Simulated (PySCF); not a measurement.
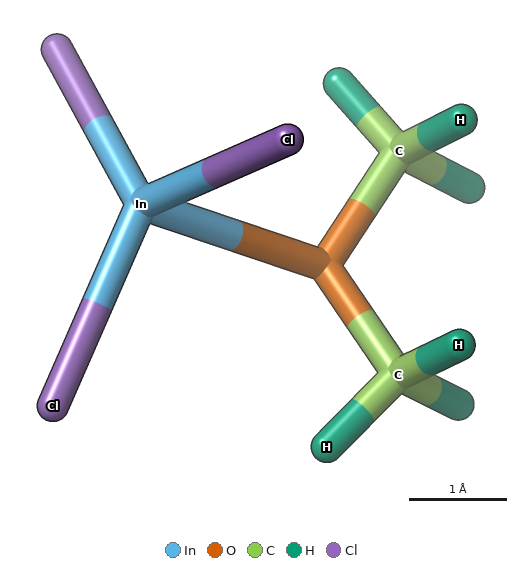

**Figure 1.** The input geometry (stick view, seen at a tilt). Sticks mark near contacts. Bond lengths as drawn: Cl–In 2.21 to 2.40 Å, C–H 0.98 to 1.15 Å, C–O 1.45 to 1.49 Å and In–O 2.48 Å.

**Geometry relaxation, with input and output: C$_{2}$H$_{6}$Cl$_{3}$InO (part 1 of 2)**

The run: geometry relaxation of C$_{2}$H$_{6}$Cl$_{3}$InO (In(OMe2)Cl3). Method and program: PBE0-D3(BJ)/def2-SVP geometry optimisation, gas phase (PySCF 2.14.0).

It belongs to a series of runs on one base structure; here: donor: NH3 to OMe2.

**Input**
```
{"job": {"xc": "PBE0", "basis": "def2-SVP", "d3": "d3bj", "grid": 1, "maxiter": 30, "shake": 0.03, "kind": "geom"}, "charge": 0, "multiplicity": 1}
In     0.264680    -0.425300    -2.077900
O      0.183140    -0.351430     0.404530
C     -1.149040    -0.476010     0.955460
C      1.038420     0.736230     0.964810
H     -1.580740    -1.325770     0.445590
H     -1.693290     0.454540     0.826950
H     -0.974350    -0.688160     2.053200
H      0.474280     1.703460     0.812210
H      1.082570     0.571840     2.104220
H      1.895100     0.741030     0.497570
Cl     2.462890    -0.357100    -2.340120
Cl    -0.928600     1.655320    -2.224610
Cl    -1.044420    -2.290760    -2.399700
```

The first line tells a small driver script what to run in PySCF; the rest is the geometry in Å.

Run on 1 CPU thread, shared host.

Launch command:
```bash
OMP_NUM_THREADS=1 python <driver script> task.json out
```

**Output**
```
step   0  E = -1724.74307276  max force = 0.154892
step   1  E = -1724.77278148  max force = 0.009722
step   2  E = -1724.77392701  max force = 0.002146
step   3  E = -1724.77406329  max force = 0.002914
step   4  E = -1724.77412181  max force = 0.001561
step   5  E = -1724.77417489  max force = 0.001444
step   6  E = -1724.77419017  max force = 0.001565
step   7  E = -1724.77419679  max force = 0.001217
step   8  E = -1724.77419850  max force = 0.000651
step   9  E = -1724.77419681  max force = 0.000550
step  10  E = -1724.77419324  max force = 0.000495
step  11  E = -1724.77419119  max force = 0.000456
step  12  E = -1724.77419047  max force = 0.000442
step  13  E = -1724.77419025  max force = 0.000434
step  14  E = -1724.77419017  max force = 0.000433
step  15  E = -1724.77419009  max force = 0.000433
step  16  E = -1724.77419003  max force = 0.000431
step  17  E = -1724.77418997  max force = 0.000429
step  18  E = -1724.77418991  max force = 0.000427
step  19  E = -1724.77418984  max force = 0.000426
step  20  E = -1724.77418978  max force = 0.000424
step  21  E = -1724.77418972  max force = 0.000422
step  22  E = -1724.77418965  max force = 0.000420
step  23  E = -1724.77418959  max force = 0.000422
step  24  E = -1724.77418954  max force = 0.000419
step  25  E = -1724.77418949  max force = 0.000417
step  26  E = -1724.77418945  max force = 0.000416
step  27  E = -1724.77418940  max force = 0.000415
step  28  E = -1724.77418935  max force = 0.000412
step  29  E = -1724.77418931  max force = 0.000410
step  30  E = -1724.77418927  max force = 0.000409
optimisation converged
```

**Trajectory as extended XYZ (Å, eV, eV/Å), 31 frames, from step=0 to step=30**
```
13
Properties=species:S:1:pos:R:3:forces:R:3 step=0 energy=-46932.64954
In    0.2647   -0.4253   -2.0779   -2.2397   1.0046   1.1001
O     0.1831   -0.3514    0.4045    0.8789   0.9932  -0.5429
C    -1.1490   -0.4760    0.9555    2.4419   0.1672   1.2864
C     1.0384    0.7362    0.9648   -7.9649  -0.5169   3.8468
H    -1.5807   -1.3258    0.4456   -0.4722  -0.3368  -0.1818
H    -1.6933    0.4545    0.8269   -0.4840   0.3174  -0.1519
H    -0.9744   -0.6882    2.0532   -0.6532   0.0661  -0.7946
H     0.4743    1.7035    0.8122    0.6330  -0.6267  -0.0070
H     1.0826    0.5718    2.1042    0.3554   0.1073  -1.5235
H     1.8951    0.7410    0.4976    5.2501  -0.2655  -2.7519
Cl    2.4629   -0.3571   -2.3401    2.1542   0.0551  -0.2306
Cl   -0.9286    1.6553   -2.2246    0.3037  -0.5077   0.0051
Cl   -1.0444   -2.2908   -2.3997   -0.2033  -0.4573  -0.0542
13
Properties=species:S:1:pos:R:3:forces:R:3 step=1 energy=-46933.45795
In    0.2677   -0.3745   -1.9620   -0.1618   0.0478   0.3629
O     0.1869   -0.3467    0.3658   -0.2031   0.1494  -0.0977
C    -1.1220   -0.4618    0.9239    0.2643  -0.0614  -0.0726
C     0.9644    0.7083    0.9317   -0.4999  -0.3128  -0.0516
H    -1.6007   -1.2992    0.4030   -0.1289   0.0138  -0.0043
H    -1.6867    0.4723    0.7781   -0.0573  -0.0274  -0.0918
H    -1.0596   -0.6864    2.0008    0.1029  -0.0278  -0.0107
H     0.4557    1.6739    0.7855    0.0782   0.0729  -0.1315
H     1.0649    0.5262    2.0093    0.2510  -0.0444   0.1027
H     1.9211    0.6721    0.4047    0.2284   0.1590   0.1374
Cl    2.5856   -0.2319   -2.2177    0.0126  -0.0202  -0.0142
Cl   -0.9701    1.6188   -2.0993    0.0182   0.0541  -0.1080
Cl   -0.9767   -2.3232   -2.3015    0.0954  -0.0029  -0.0206
13
Properties=species:S:1:pos:R:3:forces:R:3 step=2 energy=-46933.48913
In    0.2651   -0.3512   -1.9297   -0.0566   0.0827   0.0658
O     0.1730   -0.3400    0.3482    0.0609   0.1087  -0.1103
C    -1.1280   -0.4775    0.9022   -0.0163  -0.0245   0.0894
C     0.9495    0.6966    0.9404   -0.0207  -0.0491   0.0329
H    -1.6189   -1.3105    0.3821    0.0243   0.0155  -0.0211
H    -1.7076    0.4502    0.7648   -0.0104  -0.0211  -0.0239
H    -1.0433   -0.7127    1.9744   -0.0085  -0.0081   0.0154
H     0.4589    1.6728    0.7989    0.0023   0.0236  -0.0428
H     1.0676    0.4978    2.0162    0.0368  -0.0481   0.0200
H     1.9301    0.6895    0.4428   -0.0755  -0.0071   0.0544
Cl    2.5877   -0.1937   -2.1744   -0.0154  -0.0241  -0.0133
Cl   -0.9614    1.6439   -2.1512    0.0414  -0.0377  -0.0640
Cl   -0.9420   -2.3173   -2.2924    0.0377  -0.0107  -0.0026
13
Properties=species:S:1:pos:R:3:forces:R:3 step=3 energy=-46933.49283
In    0.2716   -0.3356   -1.9267    0.0075   0.0568  -0.0199
O     0.1639   -0.3203    0.3427    0.0128   0.0724  -0.0863
C    -1.1331   -0.4843    0.8976   -0.0647  -0.0566   0.0309
C     0.9354    0.6986    0.9628    0.1499   0.0139   0.0464
H    -1.6096   -1.3177    0.3649    0.0188  -0.0015  -0.0068
H    -1.7317    0.4321    0.7662    0.0110   0.0036   0.0072
H    -1.0442   -0.7318    1.9671   -0.0124   0.0088  -0.0084
H     0.4552    1.6826    0.8335   -0.0124  -0.0083   0.0172
H     1.0564    0.4694    2.0336   -0.0353   0.0115  -0.0178
H     1.9224    0.6998    0.4774   -0.0872  -0.0117   0.0051
Cl    2.5953   -0.1811   -2.1681   -0.0069  -0.0193   0.0099
Cl   -0.9380    1.6513   -2.2421    0.0181  -0.0488   0.0182
Cl   -0.9131   -2.3151   -2.2866    0.0009  -0.0208   0.0043
13
Properties=species:S:1:pos:R:3:forces:R:3 step=4 energy=-46933.49443
In    0.2804   -0.3258   -1.9276    0.0306  -0.0207  -0.0228
O     0.1611   -0.3069    0.3358   -0.0136   0.0625  -0.0151
C    -1.1365   -0.4885    0.8871   -0.0284  -0.0307  -0.0010
C     0.9304    0.7043    0.9722    0.0803  -0.0019   0.0182
H    -1.6012   -1.3222    0.3449    0.0083  -0.0036  -0.0009
H    -1.7433    0.4231    0.7603    0.0068   0.0039   0.0094
H    -1.0492   -0.7429    1.9547   -0.0027   0.0033  -0.0036
H     0.4509    1.6900    0.8540   -0.0159  -0.0095   0.0211
H     1.0482    0.4606    2.0396   -0.0300   0.0101  -0.0044
H     1.9164    0.7104    0.4881   -0.0336  -0.0045  -0.0067
Cl    2.6063   -0.1883   -2.1514    0.0069  -0.0058   0.0038
Cl   -0.9366    1.6474   -2.2573   -0.0031   0.0155   0.0113
Cl   -0.8962   -2.3132   -2.2783   -0.0054  -0.0187  -0.0091
13
Properties=species:S:1:pos:R:3:forces:R:3 step=5 energy=-46933.49587
In    0.3030   -0.3144   -1.9344    0.0169  -0.0742   0.0045
O     0.1550   -0.2878    0.3280   -0.0425   0.0326   0.0244
C    -1.1431   -0.4981    0.8717    0.0444   0.0031  -0.0261
C     0.9164    0.7138    0.9902   -0.0530  -0.0166  -0.0285
H    -1.5889   -1.3336    0.3169   -0.0077  -0.0007  -0.0008
H    -1.7633    0.4054    0.7538   -0.0030   0.0020   0.0026
H    -1.0555   -0.7623    1.9367   -0.0026  -0.0070   0.0030
H     0.4302    1.6982    0.8910   -0.0058   0.0005   0.0133
H     1.0261    0.4492    2.0528   -0.0006  -0.0023   0.0128
H     1.9011    0.7335    0.5087    0.0398   0.0064  -0.0115
Cl    2.6330   -0.2058   -2.1251    0.0136   0.0064   0.0021
Cl   -0.9108    1.6555   -2.2796   -0.0081   0.0343   0.0090
Cl   -0.8727   -2.3058   -2.2884    0.0087   0.0156  -0.0048
13
Properties=species:S:1:pos:R:3:forces:R:3 step=6 energy=-46933.49629
In    0.3283   -0.3073   -1.9347    0.0170  -0.0643  -0.0052
O     0.1484   -0.2739    0.3210   -0.0465  -0.0017   0.0465
C    -1.1495   -0.5079    0.8553    0.0479   0.0150  -0.0224
C     0.8986    0.7216    1.0033   -0.0805  -0.0040  -0.0250
H    -1.5801   -1.3435    0.2890   -0.0146   0.0021  -0.0021
H    -1.7807    0.3889    0.7444   -0.0055  -0.0001  -0.0021
H    -1.0641   -0.7820    1.9180   -0.0001  -0.0099  -0.0001
H     0.4043    1.7035    0.9200    0.0003   0.0017   0.0015
H     1.0030    0.4400    2.0620    0.0169  -0.0039   0.0099
H     1.8848    0.7566    0.5263    0.0539   0.0111  -0.0055
Cl    2.6620   -0.2187   -2.0923    0.0103   0.0102   0.0005
Cl   -0.8762    1.6672   -2.2893   -0.0071   0.0262   0.0052
Cl   -0.8482   -2.2967   -2.3005    0.0079   0.0175  -0.0012
13
Properties=species:S:1:pos:R:3:forces:R:3 step=7 energy=-46933.49647
In    0.3573   -0.3060   -1.9336    0.0164  -0.0213  -0.0025
O     0.1412   -0.2649    0.3177   -0.0144  -0.0240   0.0369
C    -1.1573   -0.5168    0.8394    0.0261   0.0232  -0.0078
C     0.8786    0.7295    1.0144   -0.0626   0.0056  -0.0146
H    -1.5773   -1.3499    0.2615   -0.0085   0.0040  -0.0054
H    -1.7959    0.3755    0.7342   -0.0050  -0.0014  -0.0033
H    -1.0773   -0.8018    1.8998   -0.0002  -0.0087  -0.0019
H     0.3751    1.7075    0.9411    0.0028   0.0020  -0.0085
H     0.9808    0.4371    2.0707    0.0175  -0.0050   0.0017
H     1.8681    0.7800    0.5436    0.0269   0.0063   0.0003
Cl    2.6939   -0.2261   -2.0582    0.0003   0.0091   0.0003
Cl   -0.8380    1.6755   -2.2929   -0.0006   0.0039   0.0003
Cl   -0.8186   -2.2917   -2.3154    0.0013   0.0062   0.0045
13
Properties=species:S:1:pos:R:3:forces:R:3 step=8 energy=-46933.49651
In    0.3758   -0.3110   -1.9297    0.0120   0.0117  -0.0034
O     0.1379   -0.2643    0.3190    0.0115  -0.0335   0.0140
C    -1.1625   -0.5195    0.8311   -0.0085   0.0138   0.0019
C     0.8664    0.7340    1.0179   -0.0125   0.0160  -0.0002
H    -1.5799   -1.3488    0.2457   -0.0024   0.0030  -0.0038
H    -1.8015    0.3728    0.7272   -0.0004  -0.0004  -0.0015
H    -1.0893   -0.8116    1.8901   -0.0007  -0.0041  -0.0029
H     0.3575    1.7090    0.9431    0.0022   0.0018  -0.0083
H     0.9689    0.4418    2.0745    0.0066  -0.0004  -0.0035
H     1.8585    0.7913    0.5513   -0.0042   0.0030   0.0046
Cl    2.7131   -0.2237   -2.0382   -0.0035   0.0040  -0.0001
Cl   -0.8165    1.6737   -2.2910    0.0032  -0.0113  -0.0021
Cl   -0.7977   -2.2957   -2.3188   -0.0035  -0.0036   0.0053
13
Properties=species:S:1:pos:R:3:forces:R:3 step=9 energy=-46933.49647
In    0.3819   -0.3161   -1.9271    0.0080   0.0151  -0.0006
O     0.1379   -0.2668    0.3216    0.0225  -0.0283   0.0047
C    -1.1646   -0.5188    0.8295   -0.0192   0.0087   0.0023
C     0.8631    0.7359    1.0176    0.0066   0.0157   0.0015
H    -1.5826   -1.3467    0.2424    0.0017   0.0021  -0.0024
H    -1.8013    0.3748    0.7234    0.0016   0.0004   0.0004
H    -1.0956   -0.8120    1.8885   -0.0006  -0.0010  -0.0021
H     0.3530    1.7097    0.9370   -0.0002   0.0007  -0.0044
H     0.9656    0.4483    2.0755   -0.0024   0.0016  -0.0037
H     1.8566    0.7934    0.5532   -0.0146  -0.0002   0.0029
Cl    2.7188   -0.2200   -2.0345   -0.0027   0.0002   0.0002
Cl   -0.8118    1.6677   -2.2899    0.0017  -0.0103  -0.0021
Cl   -0.7904   -2.3015   -2.3150   -0.0026  -0.0050   0.0031
13
Properties=species:S:1:pos:R:3:forces:R:3 step=10 energy=-46933.49637
In    0.3852   -0.3185   -1.9257    0.0045   0.0089   0.0007
O     0.1384   -0.2679    0.3230    0.0193  -0.0255   0.0064
C    -1.1655   -0.5184    0.8286   -0.0147   0.0079  -0.0014
C     0.8617    0.7372    1.0177    0.0035   0.0129  -0.0019
H    -1.5830   -1.3462    0.2410    0.0015   0.0014  -0.0016
H    -1.8012    0.3757    0.7206    0.0016   0.0009   0.0008
H    -1.0989   -0.8112    1.8878   -0.0004  -0.0003  -0.0012
H     0.3509    1.7104    0.9336   -0.0010   0.0008  -0.0019
H     0.9632    0.4522    2.0764   -0.0043   0.0023  -0.0012
H     1.8555    0.7945    0.5545   -0.0088   0.0001   0.0012
Cl    2.7216   -0.2192   -2.0334   -0.0009  -0.0007   0.0007
Cl   -0.8102    1.6636   -2.2903    0.0002  -0.0052  -0.0017
Cl   -0.7870   -2.3045   -2.3116   -0.0005  -0.0036   0.0011
13
Properties=species:S:1:pos:R:3:forces:R:3 step=11 energy=-46933.49631
In    0.3872   -0.3197   -1.9249    0.0017   0.0051   0.0011
O     0.1387   -0.2684    0.3237    0.0155  -0.0234   0.0095
C    -1.1660   -0.5182    0.8279   -0.0085   0.0087  -0.0039
C     0.8608    0.7381    1.0179   -0.0035   0.0104  -0.0038
H    -1.5830   -1.3461    0.2401    0.0005   0.0009  -0.0014
H    -1.8011    0.3761    0.7187    0.0009   0.0009   0.0005
H    -1.1007   -0.8105    1.8874   -0.0003  -0.0003  -0.0008
H     0.3495    1.7109    0.9319   -0.0010   0.0007  -0.0014
H     0.9613    0.4545    2.0770   -0.0037   0.0023   0.0001
H     1.8547    0.7953    0.5555   -0.0028   0.0007   0.0001
Cl    2.7234   -0.2193   -2.0326    0.0003  -0.0007   0.0011
Cl   -0.8094    1.6614   -2.2904    0.0001  -0.0027  -0.0015
Cl   -0.7849   -2.3061   -2.3100    0.0008  -0.0025   0.0005
13
Properties=species:S:1:pos:R:3:forces:R:3 step=12 energy=-46933.49629
In    0.3882   -0.3203   -1.9244    0.0004   0.0037   0.0008
O     0.1389   -0.2686    0.3241    0.0142  -0.0227   0.0103
C    -1.1663   -0.5181    0.8276   -0.0062   0.0088  -0.0045
C     0.8603    0.7385    1.0180   -0.0059   0.0097  -0.0042
H    -1.5829   -1.3461    0.2397    0.0001   0.0007  -0.0013
H    -1.8011    0.3764    0.7177    0.0005   0.0008   0.0002
H    -1.1016   -0.8101    1.8871   -0.0005  -0.0004  -0.0007
H     0.3487    1.7111    0.9311   -0.0009   0.0008  -0.0014
H     0.9603    0.4557    2.0773   -0.0032   0.0022   0.0004
H     1.8544    0.7957    0.5560   -0.0008   0.0009  -0.0001
Cl    2.7243   -0.2195   -2.0320    0.0008  -0.0006   0.0013
Cl   -0.8088    1.6603   -2.2904    0.0002  -0.0019  -0.0014
Cl   -0.7838   -2.3069   -2.3096    0.0013  -0.0020   0.0005
13
Properties=species:S:1:pos:R:3:forces:R:3 step=13 energy=-46933.49629
In    0.3887   -0.3206   -1.9242    0.0000   0.0034   0.0008
O     0.1390   -0.2688    0.3242    0.0139  -0.0223   0.0107
C    -1.1664   -0.5181    0.8274   -0.0050   0.0089  -0.0048
C     0.8600    0.7388    1.0181   -0.0068   0.0092  -0.0047
H    -1.5829   -1.3461    0.2396   -0.0001   0.0008  -0.0012
H    -1.8010    0.3765    0.7172    0.0003   0.0007   0.0002
H    -1.1020   -0.8098    1.8870   -0.0006  -0.0004  -0.0007
H     0.3483    1.7112    0.9306   -0.0008   0.0008  -0.0014
H     0.9597    0.4563    2.0775   -0.0030   0.0022   0.0004
H     1.8543    0.7959    0.5563   -0.0005   0.0009   0.0001
Cl    2.7248   -0.2197   -2.0317    0.0009  -0.0006   0.0013
Cl   -0.8086    1.6598   -2.2903    0.0004  -0.0017  -0.0013
Cl   -0.7832   -2.3073   -2.3094    0.0014  -0.0018   0.0006
13
Properties=species:S:1:pos:R:3:forces:R:3 step=14 energy=-46933.49629
In    0.3889   -0.3208   -1.9241   -0.0002   0.0032   0.0007
O     0.1390   -0.2688    0.3243    0.0138  -0.0222   0.0107
C    -1.1664   -0.5180    0.8273   -0.0047   0.0089  -0.0049
C     0.8599    0.7389    1.0181   -0.0069   0.0091  -0.0048
H    -1.5829   -1.3461    0.2395   -0.0002   0.0008  -0.0011
H    -1.8010    0.3765    0.7169    0.0002   0.0007   0.0001
H    -1.1023   -0.8097    1.8870   -0.0007  -0.0004  -0.0007
H     0.3482    1.7112    0.9304   -0.0007   0.0008  -0.0014
H     0.9595    0.4566    2.0776   -0.0029   0.0022   0.0004
H     1.8542    0.7960    0.5564   -0.0005   0.0009   0.0003
Cl    2.7250   -0.2198   -2.0316    0.0010  -0.0006   0.0014
Cl   -0.8085    1.6596   -2.2903    0.0004  -0.0016  -0.0013
Cl   -0.7829   -2.3075   -2.3093    0.0014  -0.0017   0.0006
13
Properties=species:S:1:pos:R:3:forces:R:3 step=15 energy=-46933.49628
In    0.3891   -0.3210   -1.9240   -0.0003   0.0032   0.0005
O     0.1390   -0.2689    0.3244    0.0139  -0.0223   0.0105
C    -1.1665   -0.5180    0.8272   -0.0048   0.0088  -0.0047
C     0.8598    0.7390    1.0181   -0.0068   0.0094  -0.0047
H    -1.5829   -1.3461    0.2394   -0.0002   0.0007  -0.0011
H    -1.8010    0.3766    0.7167    0.0002   0.0007   0.0001
H    -1.1025   -0.8096    1.8869   -0.0007  -0.0004  -0.0006
H     0.3480    1.7113    0.9302   -0.0007   0.0008  -0.0014
H     0.9592    0.4568    2.0777   -0.0029   0.0022   0.0004
H     1.8541    0.7961    0.5565   -0.0005   0.0009   0.0003
Cl    2.7252   -0.2199   -2.0314    0.0010  -0.0006   0.0014
Cl   -0.8083    1.6594   -2.2902    0.0005  -0.0016  -0.0013
Cl   -0.7827   -2.3077   -2.3092    0.0014  -0.0017   0.0007
```

Time and hardware: the PBE0-D3(BJ)/def2-SVP geometry optimisation behind this (13 atoms in its input) took 3.4 min (wall time) on one thread of AMD EPYC 9R45, with a peak memory of 0.64 GiB. The machine was shared with other jobs, which can slow a run.
